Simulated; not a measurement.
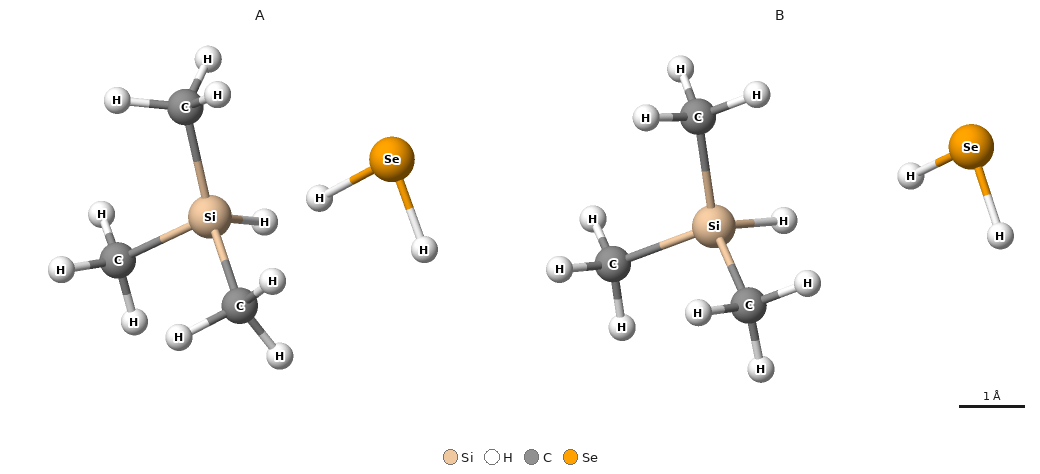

Two geometries of C$_{3}$H$_{12}$SeSi (started from a transition state, displaced along its imaginary mode), drawn at one scale. One is the start of a relaxation, the other its converged end. Style: ball-and-stick. Shown at a tilt.

The calculation used RKS PBE0-D4/def2-TZVP. (force threshold 0.005 eV/Å; at most 200 steps)

Question: Which one is relaxed?

Answer: Structure B is the relaxed one. After 20 accepted moves (21 points after the start) the energy has fallen by 137.6 kJ/mol. The largest force component goes from 1.3 to 0.0036 eV/Å. The line search rejected the trial step at point 18 of the run, counted from 0. An H atom moves most after the best rigid fit: 1.22 Å. Largest moves by element: H 1.22 Å, Se 0.99 Å, C 0.40 Å, Si 0.36 Å. Some distances before and after: Se–Si 2.968 → 4.252 Å, H–Si 1.899 → 3.150 Å, H–Se 1.695 → 1.469 Å, H–Si 1.571 → 1.499 Å. Bond angles that change, for instance: H–Si–C 86.9° → 108.0°, C–Si–C 119.6° → 110.5°, H–Si–C 116.3° → 108.4°. Among other motions, groups turn about C–Si by about 40°, C–Si by about 35°.

Run time: the PBE0-D4/def2-TZVP run behind this (17 atoms in its input) took 94 s of wall time on one NVIDIA H100 GPU, with 5 threads of AMD EPYC 7R13. Command: `dft run in.yaml --threads 5 --pin off --events-out ev --progress --plain --max-ram 66560MiB --backend cuda --devices 0, --max-vram 37GiB`. The host and GPU were shared with other jobs. The program was a development build.
